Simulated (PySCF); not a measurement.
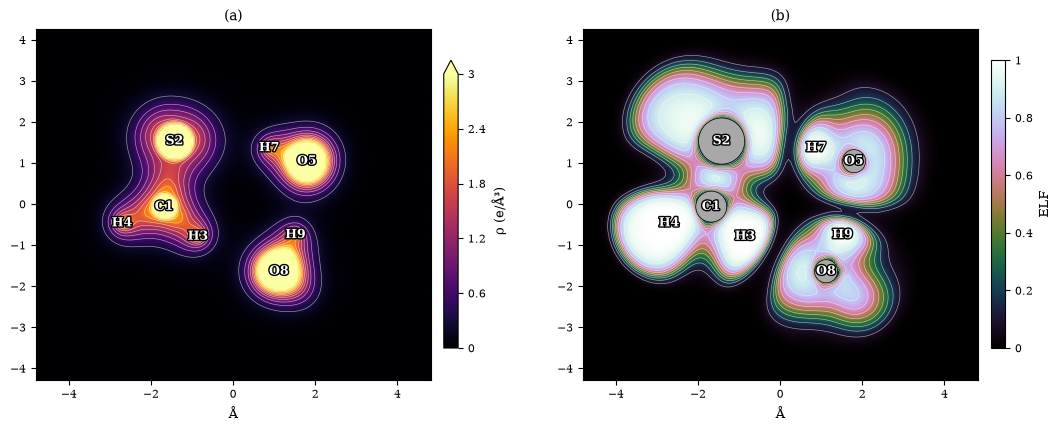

Figure. CH2S···H2O···H2O. (a) electron density; (b) electron localisation function on the plane of atoms S2, C1 and H4. Grey discs cover the atomic cores in the ELF map.

Geometry: PBE0-D3(BJ)/def2-SVPD.

Method: wB97M-D3(BJ)/def2-TZVPD, SCF density, gas phase in PySCF 2.14.0.

Input file:

```
{"job": {"kind": "inter", "xc": "wB97M-D3(BJ)", "basis": "def2-TZVPD", "pairs": false}, "charge": 0, "multiplicity": 1, "parts": [{"atoms": "0-3", "charge": 0, "multiplicity": 1}, {"atoms": "4-6", "charge": 0, "multiplicity": 1}, {"atoms": "7-9", "charge": 0, "multiplicity": 1}]}
C      1.919324    -0.242653    -0.425080
S      1.662300    -0.517570     1.146471
H      2.278552     0.727312    -0.801838
H      1.732420    -1.031607    -1.165157
O      2.769276     2.468098     1.870342
H      3.541543     2.386474     2.436103
H      2.380227     1.573332     1.831805
O      3.040359     2.730973    -0.870545
H      3.008054     2.801354     0.102921
H      2.794478     3.595600    -1.205137
```

Run with:

```sh
OMP_NUM_THREADS=1 python cluster_run.py task.json out
```

Q: What does the map show?

A: The plane passes through C, S, H and O nuclei. O5···H9 (1.81 Å): the density falls to about 0.23 e/Å³ on the way; the ELF dips to about 0.10 between them; a closed-shell contact with the geometry of a hydrogen bond. C–S (1.62 Å): ρ is about 1.7 e/Å³ halfway; the ELF peaks at about 0.90 between the atoms, as expected for localised, covalent bonding. O–H (0.98 Å): ρ is about 3.7 e/Å³ halfway; the ELF climbs to about 1 towards the hydrogen, as it does in any bond to H; an ordinary covalent bond to hydrogen. C–H (1.10 Å): ρ is about 2 e/Å³ halfway; the ELF climbs to about 1 towards the hydrogen (an ordinary covalent bond to hydrogen). The ELF also peaks beside O5 and S2, away from the bonds: lone-pair regions.

The PySCF run behind this (10 atoms in its input) needed 64 s of wall time on one thread of Arm Neoverse V2, with a peak memory of 0.62 GiB. The host was shared with other jobs, which can slow a run.
